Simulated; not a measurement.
**CH2NO (SMILES C=N[O]): UBLYP/STO-3G**

What is the electronic atomisation energy of CH2NO at UBLYP/STO-3G? 

The calculation is run with an electronic-structure code.

58 further runs of the same task are left out: 58 set aside as unsound or not needed.

### Step 1. The system as given

CH2NO has 5 atoms, charge 0, and is taken as a doublet. As SMILES, `C=N[O]`. The shape is that of a GFN2-xTB optimisation.

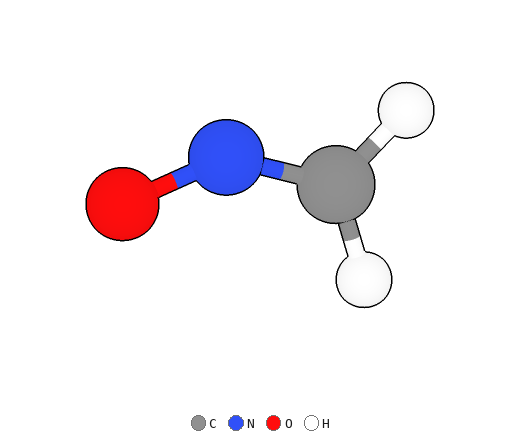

The structure, seen from a chosen angle (carbon grey, nitrogen blue, oxygen red, hydrogen white).

### Step 2. The energy at UBLYP/STO-3G

The input, molecule.yaml:

```yaml
basis:
  gaussian:
    orbitals: STO-3G
crystal:
  periodic: [false, false, false]
  atoms:
    - {symbol: C, position_ang: [-0.360350, 0.293030, -0.157290]}
    - {symbol: "N", position_ang: [0.651970, -0.149800, 0.425370]}
    - {symbol: O, position_ang: [1.319840, -1.154690, 0.548480]}
    - {symbol: H, position_ang: [-0.973290, -0.307680, -0.826120]}
    - {symbol: H, position_ang: [-0.638170, 1.319140, 0.009570]}
magnetization:
  spin_polarized: true
  initial_magnetization: 1
hamiltonian:
  xc: {name: BLYP}
accuracy: high
```

Command:

```sh
dft run molecule.yaml --threads 1 --pin off --max-ram 2610MiB --events-out events.jsonl --progress --plain --runs-dir runs
```

The log of the run:

```text
Warning: RAYON_NUM_THREADS=1 ignored (pool sized by the plan → 1); use --threads N
Functional definition: BLYP
  name "BLYP"
  parameter beta = 0.0042
  parameter a = 0.04918
  parameter b = 0.132
  parameter c = 0.2533
  parameter d = 0.349
  exchange = b88_x(beta = beta)
  correlation = lyp_c(a = a, b = b, c = c, d = d)
296 factors; integrals over basis functions are off by at most 2.3e-8 eV
mean field evaluation 1: about -4540.0977 eV, gradient 8.0e0 eV
mean field evaluation 2: about -4539.3955 eV, gradient 1.4e1 eV
mean field evaluation 4: about -4540.4527 eV, gradient 2.3e0 eV
mean field evaluation 8: about -4540.4170 eV, gradient 3.6e-2 eV
mean field evaluation 16: about -4540.4171 eV, gradient 8.2e-7 eV
mean field -4540.41708931 eV, -166.8572504268 hartree, gradient 3.2e-8 eV, S^2 0.753393; 0 other end points of the search recorded, 0 dependent functions left out
reference -4540.41712039 eV, -166.8572515691 hartree; 12, 11 occupied and 5, 6 virtual orbitals, 296 factors
Total energy: -4540.41712039 eV, -166.8572515691 hartree
```

It took 1.3 s on 1 thread of Arm Neoverse V2, shared host; peak memory 0.12 GiB.

### Step 3. The C atom, same level

The input, molecule.yaml:

```yaml
crystal:
  periodic: [false, false, false]
  atoms:
    - {symbol: C, position_ang: [0.000000, 0.000000, 0.000000]}
basis:
  gaussian: {orbitals: STO-3G}
magnetization: {spin_polarized: true, initial_magnetization: 2}
hamiltonian: {xc: {name: BLYP}}
accuracy: high
```

Command:

```sh
dft run molecule.yaml --threads 1 --pin off --max-ram 2610MiB --events-out events.jsonl --progress --plain --runs-dir runs
```

The log of the run:

```text
Warning: RAYON_NUM_THREADS=1 ignored (pool sized by the plan → 1); use --threads N
Functional definition: BLYP
  name "BLYP"
  parameter beta = 0.0042
  parameter a = 0.04918
  parameter b = 0.132
  parameter c = 0.2533
  parameter d = 0.349
  exchange = b88_x(beta = beta)
  correlation = lyp_c(a = a, b = b, c = c, d = d)
15 factors; integrals over basis functions are off by at most 9.8e-10 eV
mean field evaluation 1: about -1015.8816 eV, gradient 2.2e-12 eV
mean field evaluation 2: about -1015.8817 eV, gradient 7.6e-12 eV
mean field evaluation 4: about -1015.8816 eV, gradient 0.0e0 eV
mean field evaluation 8: about -1015.8817 eV, gradient 9.3e-2 eV
mean field evaluation 16: about -1015.8817 eV, gradient 2.2e-8 eV
mean field -1015.88167699 eV, -37.3329630400 hartree, gradient 6.1e-24 eV, S^2 2.000000; 4 other end points of the search recorded, 0 dependent functions left out
reference -1015.88169492 eV, -37.3329636988 hartree; 4, 2 occupied and 1, 3 virtual orbitals, 15 factors
Total energy: -1015.88169492 eV, -37.3329636988 hartree
```

Run time: 0.36 s. Hardware: 1 thread of Arm Neoverse V2, shared host.

### Step 4. The H atom

The input, in.yaml:

```yaml
crystal:
  periodic: [false, false, false]
  atoms:
    - {symbol: H, position_ang: [0.000000, 0.000000, 0.000000]}
basis:
  gaussian:
    orbitals: STO-3G
magnetization:
  spin_polarized: true
  initial_magnetization: 1
hamiltonian:
  xc: {name: BLYP}
accuracy: high
```

Run the same way, it converges to -0.46274 Eh (log not shown).

### Step 5. The N atom

The input, molecule.yaml:

```yaml
basis:
  gaussian: {orbitals: STO-3G}
crystal:
  periodic: [false, false, false]
  atoms:
    - {symbol: "N", position_ang: [0.000000, 0.000000, 0.000000]}
magnetization: {spin_polarized: true, initial_magnetization: 3}
hamiltonian: {xc: {name: BLYP}}
accuracy: high
```

Run the same way, it converges to -53.86051 Eh (log not shown).

### Step 6. The O atom

The input, in.yaml:

```yaml
crystal:
  periodic: [false, false, false]
  atoms:
    - {symbol: O, position_ang: [0.000000, 0.000000, 0.000000]}
basis:
  gaussian: {orbitals: STO-3G}
magnetization: {spin_polarized: true, initial_magnetization: 2}
hamiltonian: {xc: {name: BLYP}}
accuracy: high
```

Run the same way, it converges to -74.00713 Eh (log not shown).

### Step 7. What came out

Level: UBLYP/STO-3G.

| quantity | value |
| --- | --- |
| molecule: total energy | -166.85725 Eh |
| molecule: ⟨S²⟩ | 0.753 |
| C atom: total energy | -37.33296 Eh |
| C atom: ⟨S²⟩ | 2.000 |
| H atom: total energy | -0.46274 Eh |
| H atom: ⟨S²⟩ | 0.750 |
| N atom: total energy | -53.86051 Eh |
| N atom: ⟨S²⟩ | 3.750 |
| O atom: total energy | -74.00713 Eh |
| O atom: ⟨S²⟩ | 2.000 |
| electronic atomisation energy | 19.896 eV |

**Reading.** Taking the molecule apart into free atoms costs 19.90 eV (459 kcal/mol), before zero-point energy and without spin-orbit coupling. In a minimal basis such a difference can be off by several eV, whatever the method.
